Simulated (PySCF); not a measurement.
NMR shielding calculation of Si18H30

- system: Si18H30
- method: GIAO KT3/pcSseg-1 NMR shielding, non-relativistic, gas phase (PySCF 2.14.0)

The geometry comes from this level: GFN2-xTB. Figures and captions count atoms from 1; the log counts them from 0 in places.

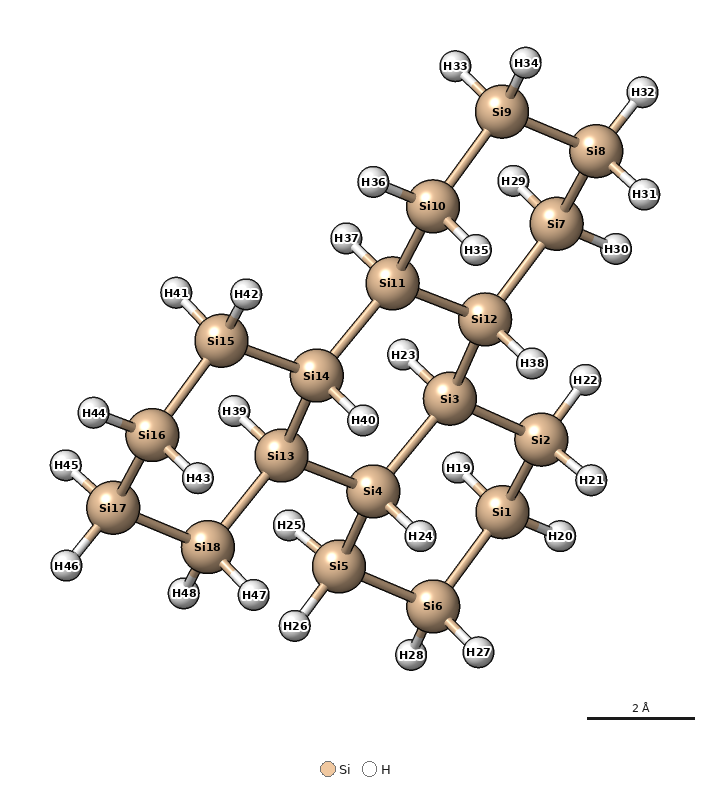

The structure (ball-and-stick view, seen at a tilt; atoms are numbered from 1 in the order of the input).

Input file
```
{"job": {"kind": "nmr", "xc": "KT3", "basis": "pcSseg-1", "pop": false}, "charge": 0, "multiplicity": 1}
Si     5.895102     1.110971    -0.339494
Si     3.967436     2.215753     0.346122
Si     1.979420     1.149026    -0.272695
Si     1.978396    -1.148013     0.272466
Si     3.967081    -2.214455    -0.345713
Si     5.894511    -1.110870     0.341239
Si    -0.064975     4.543905    -0.347351
Si    -1.984053     5.661340     0.340422
Si    -3.909495     4.551164    -0.340479
Si    -3.901617     2.329157     0.345148
Si    -1.984484     1.139631    -0.273808
Si     0.005118     2.288450     0.270803
Si     0.004790    -2.288190    -0.272212
Si    -1.984241    -1.139353     0.271855
Si    -3.902542    -2.328147    -0.344858
Si    -3.909754    -4.549672     0.341393
Si    -1.985346    -5.660054    -0.340850
Si    -0.066112    -4.543065     0.346678
H      5.919515     1.143464    -1.812963
H      7.137575     1.807403     0.028156
H      3.959799     2.309846     1.817168
H      3.960483     3.624614    -0.078090
H      1.990390     1.144301    -1.761420
H      1.989682    -1.142833     1.761282
H      3.959270    -2.308360    -1.816732
H      3.961299    -3.623497     0.077770
H      5.917782    -1.143495     1.814537
H      7.137375    -1.806331    -0.025961
H      0.019750     4.585357    -1.818294
H      1.158626     5.242260     0.076505
H     -1.968754     5.698070     1.813955
H     -2.002989     7.085560    -0.027178
H     -3.950029     4.556181    -1.814088
H     -5.133503     5.279583     0.027885
H     -3.978689     2.274756     1.816226
H     -5.118271     1.618413    -0.078479
H     -1.985919     1.150997    -1.762648
H     -0.004715     2.296137     1.759852
H     -0.003705    -2.295112    -1.761032
H     -1.985070    -1.150174     1.760601
H     -3.981266    -2.275937    -1.815895
H     -5.119468    -1.618045     0.078869
H     -3.947843    -4.554436     1.814953
H     -5.133998    -5.278822    -0.024186
H     -1.969384    -5.695780    -1.814248
H     -2.003595    -7.084400     0.025543
H      0.019076    -4.583566     1.817531
H      1.157579    -5.241382    -0.076441
```

The first line tells a small driver script what to run in PySCF; the rest is the geometry in Å.

Command:
```bash
OMP_NUM_THREADS=2 python <driver script> task.json out
```

Log
```
start: PBE on a coarse grid of 45761 points
cycle   1  E = -5225.9946168638  dE =  3.426e-01  |g| = 3.703e-01  |ddm| = 6.689e+00
cycle   2  E = -5226.0199404234  dE = -2.532e-02  |g| = 2.336e-01  |ddm| = 8.180e-01
cycle   3  E = -5226.0322793151  dE = -1.234e-02  |g| = 1.039e-01  |ddm| = 5.562e-01
cycle   4  E = -5226.0368871613  dE = -4.608e-03  |g| = 1.841e-02  |ddm| = 2.709e-01
cycle   5  E = -5226.0369585674  dE = -7.141e-05  |g| = 1.430e-02  |ddm| = 7.214e-02
cycle   6  E = -5226.0370426409  dE = -8.407e-05  |g| = 1.375e-03  |ddm| = 3.122e-02
final grid: 345626 points
cycle   7  E = -5270.6794206485  dE = -9.806e-02  |g| = 5.087e-01  |ddm| = 1.250e+00
cycle   8  E = -5270.6894145997  dE = -9.994e-03  |g| = 2.403e-01  |ddm| = 5.671e-01
cycle   9  E = -5270.6931983246  dE = -3.784e-03  |g| = 2.974e-02  |ddm| = 2.380e-01
cycle  10  E = -5270.6935511884  dE = -3.529e-04  |g| = 5.353e-03  |ddm| = 6.310e-02
cycle  11  E = -5270.6935642512  dE = -1.306e-05  |g| = 1.322e-03  |ddm| = 1.693e-02
cycle  12  E = -5270.6935670698  dE = -2.819e-06  |g| = 8.400e-04  |ddm| = 4.606e-03
cycle  13  E = -5270.6935651432  dE =  1.927e-06  |g| = 1.127e-04  |ddm| = 2.040e-03
cycle  14  E = -5270.6935682439  dE = -3.101e-06  |g| = 1.716e-05  |ddm| = 2.892e-04
converged SCF energy = -5270.6935682439

GIAO shielding tensors (ppm)
atom      isotropic    diamagn.    paramagn.     s11        s22        s33       span
  0 Si     474.988     883.368    -408.380    454.240    477.681    493.043     38.803
  1 Si     469.940     885.207    -415.267    451.405    467.417    490.998     39.594
  2 Si     469.059     886.978    -417.919    434.107    483.972    489.096     54.989
  3 Si     469.044     886.969    -417.925    434.117    483.851    489.163     55.046
  4 Si     469.982     885.202    -415.220    451.400    467.466    491.080     39.680
  5 Si     475.017     883.372    -408.355    454.267    477.694    493.090     38.824
  6 Si     469.961     885.200    -415.238    451.526    467.324    491.034     39.508
  7 Si     474.898     883.356    -408.458    454.151    477.577    492.964     38.813
  8 Si     474.838     883.360    -408.522    454.025    477.528    492.960     38.935
  9 Si     469.995     885.207    -415.212    451.550    467.475    490.961     39.411
 10 Si     469.044     886.987    -417.943    434.277    483.844    489.012     54.735
 11 Si     469.029     886.983    -417.954    434.039    483.846    489.202     55.164
 12 Si     469.078     886.984    -417.906    434.090    483.998    489.147     55.057
 13 Si     469.164     886.988    -417.824    434.384    483.923    489.186     54.802
 14 Si     470.026     885.196    -415.170    451.554    467.490    491.032     39.478
 15 Si     474.920     883.362    -408.442    454.031    477.650    493.079     39.048
 16 Si     474.961     883.367    -408.406    454.189    477.651    493.043     38.854
 17 Si     470.014     885.204    -415.190    451.587    467.345    491.109     39.522
 18 H       28.248      30.752      -2.505     25.318     26.290     33.135      7.817
 19 H       28.068      28.488      -0.420     23.490     25.271     35.444     11.953
 20 H       28.261      32.279      -4.018     24.925     27.109     32.748      7.823
 21 H       28.037      31.703      -3.665     22.309     27.739     34.064     11.756
 22 H       27.995      35.225      -7.229     25.686     27.378     30.922      5.236
 23 H       27.994      35.219      -7.224     25.685     27.376     30.922      5.238
 24 H       28.262      32.275      -4.013     24.925     27.110     32.750      7.825
 25 H       28.038      31.699      -3.661     22.309     27.739     34.067     11.757
 26 H       28.250      30.756      -2.506     25.319     26.293     33.138      7.818
 27 H       28.071      28.493      -0.422     23.492     25.273     35.448     11.956
 28 H       28.262      32.267      -4.005     24.928     27.107     32.752      7.824
 29 H       28.039      31.692      -3.653     22.310     27.743     34.063     11.753
 30 H       28.245      30.741      -2.496     25.317     26.285     33.132      7.815
 31 H       28.066      28.480      -0.414     23.487     25.269     35.441     11.953
 32 H       28.243      30.741      -2.498     25.314     26.284     33.131      7.817
 33 H       28.063      28.478      -0.415     23.488     25.265     35.436     11.948
 34 H       28.262      32.276      -4.014     24.928     27.114     32.745      7.818
 35 H       28.041      31.695      -3.654     22.317     27.742     34.064     11.747
 36 H       27.993      35.226      -7.233     25.683     27.373     30.923      5.240
 37 H       27.991      35.228      -7.237     25.686     27.378     30.910      5.224
 38 H       27.994      35.226      -7.232     25.685     27.379     30.918      5.233
 39 H       27.995      35.232      -7.237     25.688     27.377     30.920      5.232
 40 H       28.263      32.267      -4.004     24.929     27.110     32.750      7.821
 41 H       28.042      31.687      -3.645     22.318     27.740     34.067     11.749
 42 H       28.246      30.747      -2.501     25.319     26.288     33.131      7.813
 43 H       28.066      28.483      -0.417     23.489     25.266     35.443     11.955
 44 H       28.248      30.750      -2.502     25.318     26.292     33.134      7.816
 45 H       28.069      28.492      -0.424     23.489     25.270     35.447     11.958
 46 H       28.265      32.271      -4.007     24.930     27.111     32.753      7.823
 47 H       28.042      31.696      -3.654     22.312     27.744     34.069     11.757
```

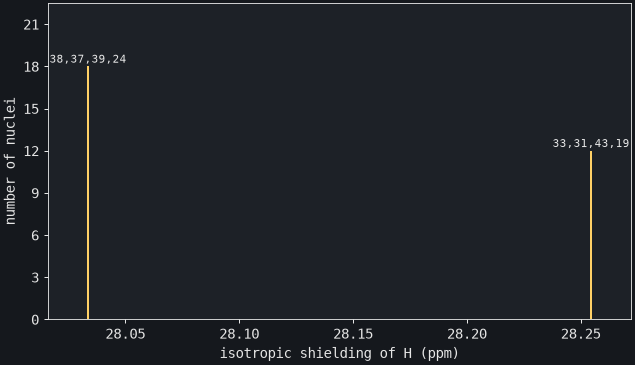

Isotropic shieldings of the hydrogen nuclei in this fixed geometry, labelled by atom number; shielding grows to the right, so chemical shift grows to the left. The least shielded is H38 (28.0 ppm), the most shielded H47 (28.3 ppm).

Key numbers

- outcome: converged
- total energy: −5270.693568 hartree
- HOMO: −6.54 eV
- LUMO: −2.28 eV
- dipole moment: 0.00 D
- isotropic shielding, Si: 469.0 to 475.0 ppm
- isotropic shielding, H: 28.0 to 28.3 ppm
- hardware: 2 CPU threads, shared host
- wall time: 50 s (CPU time 92 s)
- peak memory: 1.1 GiB

Hardware used: 2 threads of Arm Neoverse N1. The machine was shared with other jobs.
